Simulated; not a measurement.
# ZnCd2Se2S: further runs on a relaxed guess, part 2 of 3

The task, for ZnCd2Se2S: compute bands, density of states and charges, tighten the relaxation and test it by its phonons.

DFT PBE, scalar-relativistic, plane waves, PAW.

**3. A stricter relaxation, on the response runs' mesh and smearing**

Input file input.yaml:

```yaml
crystal:
  lattice:
    - [2.1004301626, 1.2126839198, 10.3644682661]
    - [-2.1004301626, 1.2126839198, 10.3644682661]
    - [0.0, -2.4253678396, 10.3644682661]
  atoms:
    - { symbol: Zn, position: [0.735548256, 0.735548256, 0.735548256] }
    - { symbol: Cd, position: [0.1818963285, 0.1818963285, 0.1818963285] }
    - { symbol: Cd, position: [0.9582504866, 0.9582504866, 0.9582504866] }
    - { symbol: Se, position: [0.8153942494, 0.8153942494, 0.8153942494] }
    - { symbol: Se, position: [0.0445060175, 0.0445060175, 0.0445060175] }
    - { symbol: S, position: [0.2640877743, 0.2640877743, 0.2640877743] }
basis:
  ecutwfc: 420
kpoints:
  mp_grid: { grid: [6, 6, 6] }
hamiltonian:
  xc: pbe
scf:
  occupations: { method: fixed }
output:
  forces: true
  stress: true
  eigenvalues: true
  write_density: true
  write_potential: true
  elf: true
  volumetric_format: npy
relax:
  adjacent_minimum: "off"
  f_tol: 0.001
  max_steps: 60
  cell: { stress_tol: 0.01 }
```

Started as:

```
> dft run input.yaml --threads 1 --pin off --max-ram 2560MiB --backend cpu --events-out ev --progress --plain --runs-dir out
```

Output:

```text
Warning: RAYON_NUM_THREADS=1 ignored (pool sized by the plan → 1); use --threads N
basis.fft_grid_basis auto: the FFT boxes are laid along the combinations [[1, -1, 0], [0, 1, 0], [0, -1, 1]] of the cell's own vectors, 4.201, 10.644 and 4.201 Å long. The dense box has 30×72×30 points. Along the cell's own vectors, as sized, it would have 72×72×72, 5.76 times as many. Of the 6 symmetry operations that the crystal satisfies within crystal.symmetry.tolerance (time reversal apart; of a slab, those that keep its plane) the dense box along the cell's own vectors carries 6, and the one as laid loses 4 of those. basis.fft_grid_basis: typed keeps the cell's own vectors: state it where this run's energies or levels are differenced outside the engine with another run's, or held beside a run that keeps those vectors. Those combinations have planes normal to reciprocal vector 3, as the cell's own vectors have. Each planar average written beside output.write_density, output.write_potential has a row for each plane of the box: 30. The volumetric files lie along those combinations, not along the cell's own vectors: a cube or XSF file states them, and fields.json those of NumPy files.
Engine: dft, x86_64-unknown-linux-gnu
Pseudopotentials: kind: paw
Pseudopotential: Zn, paw, valence charge 12, recommended cutoff 420 eV (normal), Zn.paw
Pseudopotential: Cd, paw, valence charge 20, recommended cutoff 420 eV (normal), Cd.paw
Pseudopotential: Se, paw, valence charge 16, recommended cutoff 420 eV (normal), Se.paw
Pseudopotential: S, paw, valence charge 6, recommended cutoff 420 eV (normal), S.paw
Functional definition: PBE
  parameter kappa = 0.804
  parameter beta = 0.06672455060314922
  exchange = pbe_x(kappa = kappa, mu = beta*pi^2/3)
  correlation = pbe_c(beta = beta)
Crystal: 6 atoms, lattice volume = 158.400 Å³
Basis set: ecut = 420 eV, 3047 PW (Γ), FFT grids on a1−a2, a2, −a2+a3, exchange–correlation on 60×144×60 points (8 copies of the dense FFT grid, shifted against one another)
Bands: 54, of which v1, the nominal top of the filled ones, is band 45 counted from 1 (44 counted from 0)
Symmetry: 6 space group operations
Space group: R3m (ITA 160), of the structure as read, at distance tolerance 5.4e-5 Å
k-points: 32 of 216 (time reversal used)
Non-local potential: Zn, projectors of the file, l = 0: 2, l = 1: 2, l = 2: 3, l = 3: 1
Non-local potential: Cd, projectors of the file, l = 0: 3, l = 1: 2, l = 2: 2, l = 3: 1
Non-local potential: Se, projectors of the file, l = 0: 2, l = 1: 2, l = 2: 3, l = 3: 1
Non-local potential: S, projectors of the file, l = 0: 2, l = 1: 2, l = 2: 2
PAW form: soft (Blöchl's): semilocal exchange-correlation on the pseudo side does not see the compensation charge
PAW one-centre angular grid: Zn, 590 points (default); XC on 64 Gauss nodes
PAW one-centre angular grid: Cd, 590 points (default); XC on 64 Gauss nodes
PAW one-centre angular grid: Se, 590 points (default); XC on 64 Gauss nodes
PAW one-centre angular grid: S, 110 points (default); XC on 64 Gauss nodes
Initial density: superposition of atomic densities (neutral atoms: chi_scale 0, normalization atom), corrected by the library's trained network
Initial wavefunctions: pseudopotential atomic-orbital guess
Functional: x = pbe(κ = 0.804, μ = 0.2195149727645171), c = pbe(β = 0.06672455060314922)
SCF iter   1: F=—  HF=-31672.045555 eV  |F-HF|=—  |Δ(HF+E_count)|=         —  Δρ=8.37e-4  dr2=3.12e-3  ethr=1.77e-3  ⟨swp⟩=5.0  Hψ=5240  notcnv=0  defer=221
preconditioner: auto → Resta (q_TF=auto, 2.483 Å⁻¹)  ε∞=4.7  [insulator: Δε(μ)=0.647 eV  Ē_g=11.206 eV  n_scr=44 (ndim 8)  ℏωp=21.7 eV  f_vac=0.165  ε∞_Penn≈4.7]
SCF iter   2: F=—  HF=-31672.046937 eV  |F-HF|=—  |Δ(HF+E_count)|=   1.38e-3  Δρ=4.54e-4  dr2=7.31e-4  ethr=3.47e-6  ⟨swp⟩=2.1  Hψ=3036  notcnv=0  defer=224
SCF iter   3: F=—  HF=-31672.046954 eV  |F-HF|=—  |Δ(HF+E_count)|=   1.70e-5  Δρ=2.19e-4  dr2=7.62e-5  ethr=8.12e-7  ⟨swp⟩=2.1  Hψ=2504  notcnv=0  defer=224
SCF iter   4: F=—  HF=-31672.047006 eV  |F-HF|=—  |Δ(HF+E_count)|=   5.13e-5  Δρ=1.10e-4  dr2=2.26e-5  ethr=8.46e-8  ⟨swp⟩=2.1  Hψ=2214  notcnv=0  defer=143
SCF iter   5: F=—  HF=-31672.047014 eV  |F-HF|=—  |Δ(HF+E_count)|=   8.66e-6  Δρ=5.77e-5  dr2=6.55e-6  ethr=2.51e-8  ⟨swp⟩=2.0  Hψ=2058  notcnv=0  defer=158
SCF iter   6: F=—  HF=-31672.047021 eV  |F-HF|=—  |Δ(HF+E_count)|=   6.30e-6  Δρ=1.67e-5  dr2=7.35e-7  ethr=7.28e-9  ⟨swp⟩=2.0  Hψ=2339  notcnv=0  defer=185
SCF iter   7: F=-31672.047022 eV  HF=-31672.047022 eV  |F-HF|=1.61e-7  |Δ(HF+E_count)|=   1.20e-6  Δρ=6.41e-6  dr2=9.18e-8  ethr=1.11e-10  ⟨swp⟩=12.1  Hψ=13571  notcnv=0
SCF 1 converged in 7 iterations: F = -31672.047022 eV  dr2 = 9.18e-8
relax step   1: F+E_penalty+E_count = -31672.04702202 eV  Δ(F+E_penalty+E_count) = +0.000e0 eV  max|allowed force component| = 1.625e-3 eV/Å  Δτ_max = 0.0000 Å  P = +0.001 GPa  Ω = 158.400 Å³  (7 SCF iters, dr2 threshold 1.00e-7 eV, accepted)
Crystal: 6 atoms, lattice volume = 158.401 Å³
Initial density: handed on by an earlier stage of this run
Initial wavefunctions: those handed on with the density
iter 1 solved again at ethr=1.79e-10 eV; its pass at ethr=3.10e-3 eV (dr2=1.61e-7 eV) is discarded
SCF iter   1: F=—  HF=-31672.046991 eV  |F-HF|=—  |Δ(HF+E_count)|=         —  Δρ=9.42e-6  dr2=1.69e-7  ethr=1.79e-10  ⟨swp⟩=2.0  Hψ=5132  notcnv=0
preconditioner: auto → Resta (q_TF=auto, 2.483 Å⁻¹)  ε∞=4.7  [insulator: Δε(μ)=0.673 eV  Ē_g=11.198 eV  n_scr=44 (ndim 8)  ℏωp=21.7 eV  f_vac=0.163  ε∞_Penn≈4.7]
SCF iter   2: F=—  HF=-31672.047022 eV  |F-HF|=—  |Δ(HF+E_count)|=   3.06e-5  Δρ=5.26e-6  dr2=6.26e-8  ethr=1.79e-10  ⟨swp⟩=2.1  Hψ=2763  notcnv=0
SCF iter   3: F=—  HF=-31672.047022 eV  |F-HF|=—  |Δ(HF+E_count)|=   8.99e-8  Δρ=2.31e-6  dr2=1.14e-8  ethr=6.95e-11  ⟨swp⟩=2.0  Hψ=2439  notcnv=0
SCF iter   4: F=—  HF=-31672.047022 eV  |F-HF|=—  |Δ(HF+E_count)|=   1.86e-8  Δρ=1.73e-6  dr2=4.03e-9  ethr=1.27e-11  ⟨swp⟩=2.0  Hψ=2643  notcnv=0
SCF iter   5: F=—  HF=-31672.047022 eV  |F-HF|=—  |Δ(HF+E_count)|=   1.79e-9  Δρ=6.06e-7  dr2=4.84e-10  ethr=4.48e-12  ⟨swp⟩=2.0  Hψ=2244  notcnv=0
SCF iter   6: F=-31672.047022 eV  HF=-31672.047022 eV  |F-HF|=6.55e-11  |Δ(HF+E_count)|=  3.67e-10  Δρ=2.16e-7  dr2=6.66e-11  ethr=1.00e-12  ⟨swp⟩=8.0  Hψ=9232  notcnv=0
SCF 2 converged in 6 iterations: F = -31672.047022 eV  dr2 = 6.66e-11
relax step   2: F+E_penalty+E_count = -31672.04702204 eV  Δ(F+E_penalty+E_count) = -2.112e-8 eV  max|allowed force component| = 4.132e-4 eV/Å  Δτ_max = 0.0002 Å  P = +0.001 GPa  Ω = 158.401 Å³  energy of the carried Pulay correction = -2.361e-7 eV  (6 SCF iters, dr2 threshold 1.65e-10 eV, accepted)
Initial wavefunctions: pseudopotential atomic-orbital guess (no wavefunctions were taken with the density)
iter 1 solved again at ethr=7.24e-8 eV; its pass at ethr=3.10e-3 eV (dr2=6.52e-5 eV) is discarded
SCF iter   1: F=—  HF=-31672.046992 eV  |F-HF|=—  |Δ(HF+E_count)|=         —  Δρ=1.20e-6  dr2=7.56e-10  ethr=7.24e-8  ⟨swp⟩=3.0  Hψ=9752  notcnv=0  defer=224
eigensolver tolerance schedule: the retry pair's looser diagonalisation over-reported the residual by 86255.78 of it (diagonalisation noise at an unbounded share of the residual, at the tolerance the schedule requests for it); recorded, not acted on — ethr = c·dr2/N_el stays at c = 1.0e-1
preconditioner: auto → Resta (q_TF=auto, 2.483 Å⁻¹)  ε∞=4.7  [insulator: Δε(μ)=0.673 eV  Ē_g=11.200 eV  n_scr=44 (ndim 8)  ℏωp=21.7 eV  f_vac=0.163  ε∞_Penn≈4.7]
SCF iter   2: F=—  HF=-31672.047022 eV  |F-HF|=—  |Δ(HF+E_count)|=   2.98e-5  Δρ=5.11e-7  dr2=1.66e-10  ethr=1.00e-12  ⟨swp⟩=3.2  Hψ=4503  notcnv=0  defer=189
SCF iter   3: F=—  HF=-31672.047022 eV  |F-HF|=—  |Δ(HF+E_count)|=  6.91e-11  Δρ=3.35e-7  dr2=7.41e-11  ethr=1.00e-12  ⟨swp⟩=1.0  Hψ=1619  notcnv=0  defer=189
SCF iter   4: F=—  HF=-31672.047022 eV  |F-HF|=—  |Δ(HF+E_count)|=  6.91e-11  Δρ=1.89e-7  dr2=2.86e-11  ethr=1.00e-12  ⟨swp⟩=1.0  Hψ=1619  notcnv=0  defer=189
SCF iter   5: F=—  HF=-31672.047022 eV  |F-HF|=—  |Δ(HF+E_count)|=  2.91e-11  Δρ=3.97e-8  dr2=2.69e-12  ethr=1.00e-12  ⟨swp⟩=1.0  Hψ=1619  notcnv=0  defer=189
SCF iter   6: F=-31672.047022 eV  HF=-31672.047022 eV  |F-HF|=0.00e0  |Δ(HF+E_count)|=  7.28e-12  Δρ=3.35e-8  dr2=7.90e-13  ethr=1.00e-12  ⟨swp⟩=11.1  Hψ=8990  notcnv=0
SCF 3 converged in 6 iterations: F = -31672.047022 eV  dr2 = 7.90e-13
relax step   3: F+E_penalty+E_count = -31672.04702204 eV  Δ(F+E_penalty+E_count) = -2.183e-11 eV  max|allowed force component| = 4.137e-4 eV/Å  Δτ_max = 0.0000 Å  P = +0.001 GPa  Ω = 158.401 Å³  stress off target by 1.37e-3 GPa  SCF on the basis re-selected at this cell (its energy is not comparable with the rows above)  (6 SCF iters)
basis re-selected at this cell: Δ(F+E_penalty+E_count) = -2.183e-11 eV, ΔP = +0.000 GPa vs the last step (what re-selecting the basis moved, of the pressure what is left beyond the Pulay correction that the steps carried, after the strain that the cell walked since its last selection, with what the two solves' SCF thresholds leave and, on support functions, any second-order correction that the steps lacked; it is no measure of the basis error at this ecutwfc). This SCF's stress stands 1.37e-3 GPa from its target on what of the cell is left free (relax.cell.stress_tol is 1.00e-2 GPa) and its largest allowed force component is 4.14e-4 eV/Å (relax.f_tol is 1.00e-3 eV/Å): within both
SCF converged after 6 iterations
Free energy (F): -31672.047022 eV
Harris-Foulkes:  -31672.047022 eV  (|F-HF|=0.00e0)
Internal energy: -31672.047022 eV  (E = F + TS)
E sigma→0 (E₀):  -31672.047022 eV
Fermi energy:    6.614489 eV
--- Per-component energies (eV) ---
  E_band       = -1823.218233
  E_kinetic    = 1482.846954
  E_local      = -15268.288815  (includes V_loc(G=0)·N_el)
  E_nonlocal   = -480.821160
  E_hartree    = 7133.532519
  E_xc         = -794.748486
  E_vxc        = -777.046156  (∫ρ·V_xc dr)
  E_paw        = -14419.067986  (= ΣΔE_a)
  E_vpaw       = -1046.972605  (= ΣTr[D̂ρ^β])
  E_aug_tail   = -0.001493  (compensation charges beyond the density's cutoff)
  E_ewald      = -9325.498555
  E_smearing   = -0.000000  (= −TS)
  E_closure    = 0.000000  (closes the sum)
  Σ components = -31672.047022   (vs F -31672.047022, Δ=0.00e0)
--- Forces (eV/Å), atoms counted from 1 ---
  atom   1  Zn     0.00000000     0.00000000    -0.00022507
  atom   2  Cd    -0.00000000    -0.00000000    -0.00009628
  atom   3  Cd     0.00000000     0.00000000    -0.00037398
  atom   4  Se    -0.00000000     0.00000000     0.00029352
  atom   5  Se    -0.00000000     0.00000000     0.00041384
  atom   6  S      0.00000000     0.00000000    -0.00001098
  max |Σ_I F_I| component: 1.06e-6 eV/Å
--- Stress (GPa, compression-positive) ---
        0.000097       0.000000      -0.000000
        0.000000       0.000097       0.000000
       -0.000000       0.000000       0.001366
  P = ⅓ Tr σ = 0.0005 GPa (0.005 kbar)
--- Band table (eV; the first three rows and the last of 32) ---
  k-point 0: bands = ["-95.0295", "-94.9350", "-56.1057", "-56.0976", "-56.0976", "-56.0099", "-56.0099", "-55.9957", "-40.1881", "-40.1881", "-40.1793", "-40.1793", "-40.1792", "-39.9511", "-39.9429", "-39.9429", "-39.9247", "-39.9247", "-6.0352", "-5.6492", "-5.5908", "-1.3044", "-1.3044", "-1.1989", "-1.1660", "-1.1660", "-0.9556", "-0.9556", "-0.9136", "-0.8547", "-0.8547", "0.2745", "0.2745", "0.3611", "0.5105", "0.5105", "2.8835", "3.0092", "5.7410", "5.7410", "5.9268", "5.9268", "6.3637", "6.6145", "6.6145", "7.2875", "8.8590", "9.3046", "12.4021", "12.4021", "12.4638", "12.7340", "13.0653", "13.0653"]
  k-point 1: bands = ["-95.0295", "-94.9350", "-56.1057", "-56.0977", "-56.0976", "-56.0100", "-56.0099", "-55.9957", "-40.1881", "-40.1881", "-40.1793", "-40.1793", "-40.1792", "-39.9511", "-39.9430", "-39.9429", "-39.9247", "-39.9247", "-5.9284", "-5.5945", "-5.5303", "-1.2660", "-1.2560", "-1.1802", "-1.1301", "-1.1023", "-0.9684", "-0.9530", "-0.9251", "-0.8510", "-0.7973", "0.2894", "0.3012", "0.3891", "0.5055", "0.5113", "2.8125", "3.1411", "4.7316", "5.0141", "5.3770", "5.4682", "5.6527", "6.2244", "6.4165", "8.5333", "9.7894", "10.1241", "11.7139", "12.0561", "12.4598", "12.8134", "12.8698", "13.4298"]
  k-point 2: bands = ["-95.0295", "-94.9350", "-56.1056", "-56.0978", "-56.0976", "-56.0102", "-56.0100", "-55.9957", "-40.1881", "-40.1880", "-40.1793", "-40.1793", "-40.1792", "-39.9511", "-39.9430", "-39.9429", "-39.9247", "-39.9246", "-5.6888", "-5.4795", "-5.4260", "-1.2003", "-1.1878", "-1.0890", "-1.0658", "-0.9978", "-0.9889", "-0.9307", "-0.8458", "-0.8325", "-0.6546", "0.3410", "0.3518", "0.4550", "0.5193", "0.5303", "2.4636", "2.7895", "3.4159", "4.2390", "4.7361", "4.9935", "5.1744", "5.7091", "6.0394", "9.2896", "9.9713", "10.3476", "11.1327", "11.6316", "12.8846", "13.0976", "13.3640", "13.8661"]
  k-point 31: bands = ["-95.0295", "-94.9350", "-56.1057", "-56.0976", "-56.0976", "-56.0099", "-56.0099", "-55.9957", "-40.1881", "-40.1881", "-40.1793", "-40.1793", "-40.1792", "-39.9511", "-39.9429", "-39.9429", "-39.9247", "-39.9247", "-5.9933", "-5.7769", "-5.5058", "-1.3044", "-1.3044", "-1.2383", "-1.1661", "-1.1661", "-0.9559", "-0.9559", "-0.8543", "-0.8543", "-0.8453", "0.2745", "0.2745", "0.4238", "0.5106", "0.5106", "2.0461", "4.6692", "4.8399", "5.6586", "5.6586", "6.0659", "6.0659", "6.5544", "6.5544", "8.3961", "8.6576", "9.1711", "12.0543", "12.3788", "12.5154", "12.5154", "12.8786", "12.8786"]
--- Relaxed structure (2 steps of the walk, 2 accepted, 1 SCFs on fresh bases) ---
  F+E_penalty+E_count = -31672.04702204 eV   max|allowed force component| = 4.137e-4 eV/Å   (the final SCF, on the basis selected at the relaxed cell)
  cell:  # Å, volume = 158.4006 Å³
    - [2.100434442414296, 1.2126863907430554, 10.364489600997238]
    - [-2.100434442414296, 1.2126863907430554, 10.364489600997238]
    - [1.3882041914980492e-21, -2.425372781486111, 10.364489600997238]
  atoms:
    - { symbol: Zn, position: [0.735547104823028, 0.735547104823028, 0.735547104823028] }
    - { symbol: Cd, position: [0.1818927456458482, 0.1818927456458482, 0.1818927456458482] }
    - { symbol: Cd, position: [0.9582514739914489, 0.9582514739914489, 0.9582514739914489] }
    - { symbol: Se, position: [0.8153939034386551, 0.8153939034386551, 0.8153939034386551] }
    - { symbol: Se, position: [0.044504725447606176, 0.044504725447606176, 0.044504725447606176] }
    - { symbol: S, position: [0.26409315895341307, 0.26409315895341307, 0.26409315895341307] }
```

It took 37 s on 1 thread of AMD EPYC 9R45 (Zen 5), shared host; peak memory 0.58 GiB.

Relaxation path:

| step | E - E(step 1) (eV/cell) | largest force component (eV/Å) | pressure (GPa) | volume (Å³) |
| --- | --- | --- | --- | --- |
| 1 | 0.0000 | 0.0016 | 0.00 | 158.40 |
| 2 | 0.0000 | 0.0004 | 0.00 | 158.40 |
| 3 | 0.0000 | 0.0004 | 0.00 | 158.40 |

Step 1 is the start. Step 3 repeats the geometry before it on a plane-wave basis chosen anew for that cell, so its energy need not be comparable with the rows above.

Lengths and angles in the start's conventional setting:

|  | before | after | change |
| --- | --- | --- | --- |
| a (Å) | 4.201 | 4.201 | 0.0 % |
| b (Å) | 4.201 | 4.201 | 0.0 % |
| c (Å) | 31.093 | 31.093 | 0.0 % |
| volume (Å³/atom) | 26.40 | 26.40 | 0.0 % |
| shortest distance (Å) | 2.483 | 2.483 | 0.0 % |
| space group (0.01 Å) | R3m | R3m | same |

Forces and stress were held to the start's 6 operations: a distortion of lower symmetry was not tested.

Axes a, b and c in the maps are those of this run's conventional cell (a, b, c = 4.201, 4.201, 31.093 Å).

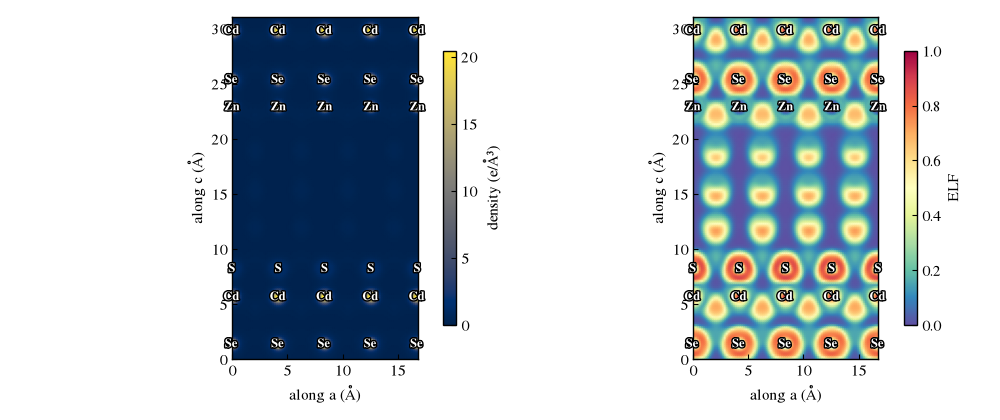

Density (left) and ELF (right) in a lattice plane of the grid's cell (edges 4.20 and 31.09 Å, at 0.000 of the third edge), which holds Zn and Cd and Se and S. Only atoms in the plane are labelled; the density scale stops at 20.44 e/Å³. Both are smooth fields of the valence electrons: close to the nuclei they are not physical.

Outside the cores ELF peaks at 0.89 in the shell around S, 0.8 Å from S; 0.83 in the shell around Se, 0.9 Å from Se; 0.82 on the Se–Cd line, 0.9 Å from Se.

[end of part 2 of 3]
